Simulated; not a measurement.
**Be4OsPt2: a trial structure relaxed**

Where does this trial cell of Be4OsPt2 go when cell and atoms are let free?

Computed with an electronic-structure code (DFT PBE, scalar-relativistic, plane waves, PAW, unless a step's input says otherwise).

### 1 Starting point

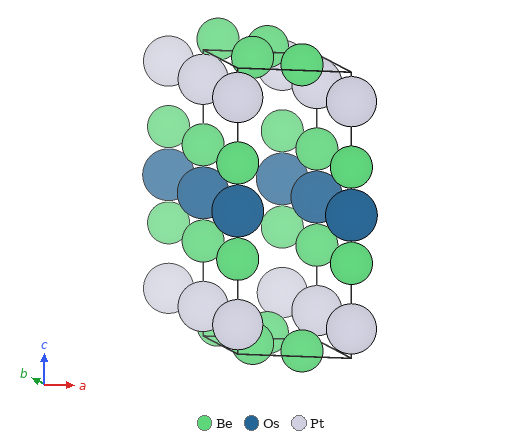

The starting structure, seen slightly off an axis (beryllium green, osmium blue, platinum light grey). 1×2×1 cells are drawn. Atoms on the faces are drawn again on the opposite ones.

Coordinates:

```
Be Os Pt
1.0
     3.45535    0.00000    0.00000
    -1.72768    2.99242    0.00000
     0.00000    0.00000    8.59588
Be Os Pt
4 1 2
Direct
  0.33333 0.66667 0.00000
  0.66667 0.33333 0.00000
  0.00000 0.00000 0.66823
  0.00000 0.00000 0.33177
  0.00000 0.00000 0.50000
  0.00000 0.00000 0.89708
  0.00000 0.00000 0.10292
```

The cell is invented: random cell by space group and Wyckoff sites (P6/mmm, No. 191). Lengths come from tabulated atomic sizes and are only a guess.

### 2 The guess as it stands, on a coarse mesh

input.yaml

```yaml
crystal:
  lattice:
    - [3.45535351, 0.0, 0.0]
    - [-1.72767676, 2.99242392, 0.0]
    - [0.0, 0.0, 8.59588471]
  atoms:
    - { symbol: Be, position: [0.33333333, 0.66666667, 0.0] }
    - { symbol: Be, position: [0.66666667, 0.33333333, 0.0] }
    - { symbol: Be, position: [0.0, 0.0, 0.66823007] }
    - { symbol: Be, position: [0.0, 0.0, 0.33176993] }
    - { symbol: Os, position: [0.0, 0.0, 0.5] }
    - { symbol: Pt, position: [0.0, 0.0, 0.89708437] }
    - { symbol: Pt, position: [0.0, 0.0, 0.10291563] }
basis:
  ecutwfc: 420
kpoints:
  mp_grid: { grid: [6, 6, 2] }
hamiltonian:
  xc: pbe
scf:
  occupations: { method: gaussian, width: 0.1 }
  lower_state_search: "off"
output:
  forces: true
  stress: true
  eigenvalues: true
```

Started as:

```sh
$ dft run input.yaml --threads 1 --pin off --max-ram 2560MiB --backend cpu --events-out ev --progress --plain --runs-dir out
```

The log of the run, shortened:

```text
Warning: RAYON_NUM_THREADS=1 ignored (pool sized by the plan → 1); use --threads N
[...]
Pseudopotentials: kind: paw
Pseudopotential: Be, paw, valence charge 2, recommended cutoff 420 eV (normal), Be.paw
Pseudopotential: Os, paw, valence charge 16, recommended cutoff 420 eV (normal), Os.paw
Pseudopotential: Pt, paw, valence charge 18, recommended cutoff 420 eV (normal), Pt.paw
Functional definition: PBE
[...]
Crystal: 7 atoms, lattice volume = 88.880 Å³
Basis set: ecut = 420 eV, 1739 PW (Γ), exchange–correlation on 48×48×120 points (8 copies of the dense FFT grid, shifted against one another)
Bands: 37, of which v1, the nominal top of the filled ones, is band 30 counted from 1 (29 counted from 0)
[...]
E sigma→0 (E₀):  -36766.419770 eV
Entropy (-TS):   -0.021015 eV (-3.002 meV/atom)
Fermi energy:    13.292008 eV
[...]
--- Forces (eV/Å), atoms counted from 1 ---
  atom   1  Be     0.00000000    -0.00000000    -0.00000000
  atom   2  Be     0.00000000     0.00000000     0.00000000
  atom   3  Be    -0.00000000    -0.00000000    25.96482329
  atom   4  Be     0.00000000     0.00000000   -25.96482329
  atom   5  Os     0.00000000    -0.00000000     0.00000000
  atom   6  Pt    -0.00000000     0.00000000   -64.47261489
  atom   7  Pt     0.00000000     0.00000000    64.47261489
[...]
--- Stress (GPa, compression-positive) ---
       22.809196      -0.000000      -0.000000
       -0.000000      22.809196      -0.000000
       -0.000000      -0.000000     390.975841
  P = ⅓ Tr σ = 145.5314 GPa (1455.314 kbar)
--- Band table (eV; the first three rows and the last of 14) ---
[...]
```

Wall time 1.8 s (1 thread of Intel Xeon Platinum 8488C (Sapphire Rapids), shared host); peak memory 0.42 GiB.

From the probe: pressure 145.5 GPa, largest force 64.47 eV/Å, gap on this mesh none (metal). A guess like this is first relaxed loosely on the coarse mesh.

(Part 1 of 3 ends here.)
